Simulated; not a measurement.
```
Ga P As
1.0
     4.01910    0.00000    0.00000
     0.00000    4.01910    0.00000
     0.00000    0.00000   11.37171
Ga P As
4 1 3
Direct
  0.50000 0.00000 0.61815
  0.00000 0.50000 0.38185
  0.50000 0.00000 0.12741
  0.00000 0.50000 0.87259
  0.00000 0.00000 0.50000
  0.50000 0.50000 0.25457
  0.00000 0.00000 0.00000
  0.50000 0.50000 0.74543
```

Space group P-4m2; a cell that goes back to a database of computed crystals (as listed there, or changed since), not necessarily the ambient phase; a generated structure, not necessarily the stable one.

Theory: DFT PBE, scalar-relativistic, plane waves, PAW.

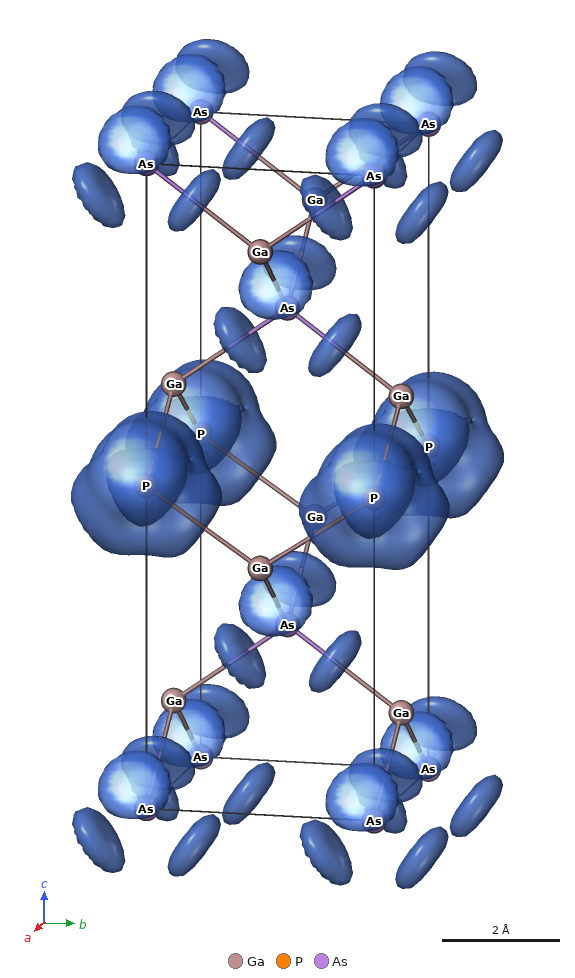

Ga4As3P. Isosurface of the electron localisation function at 0.7 (blue), seen slightly off an axis. Only the valence region is drawn (cores and ρ < 0.01 e/Å³ removed). Sticks mark near contacts.

Core electrons are frozen (PAW), and the valence fields are smoothed inside the atomic spheres.

**Where are the electrons localised?**

The surface consists of twelve regions between bonded As–Ga atoms (shared pairs) and one region on P in which the atom's valence shell and bonds are merged, counted in one cell of 8 atoms. Any copies at cell faces, edges or corners count once. Along the contacts the grid gives the following. Ga–P (2.42 Å): the ELF peaks at about 0.90 in the valence shell of P, 0.9 Å from its nucleus, and is about 0.75 at the midpoint. Ga–As (2.48 Å): the ELF peaks at about 0.80 between the atoms: localised, covalent bonding.

Run time: the PBE single point behind this (8 atoms in its input) took 4 min on one thread of Intel Xeon Platinum 8259CL (Skylake/Cascade Lake), with a peak memory of 1.3 GiB. Launch command: `dft run input.yaml --threads 1 --pin off --max-ram 2560MiB --backend cpu --events-out ev --progress --plain --runs-dir out`. The host was shared, so the time is rough. The program was a development build.
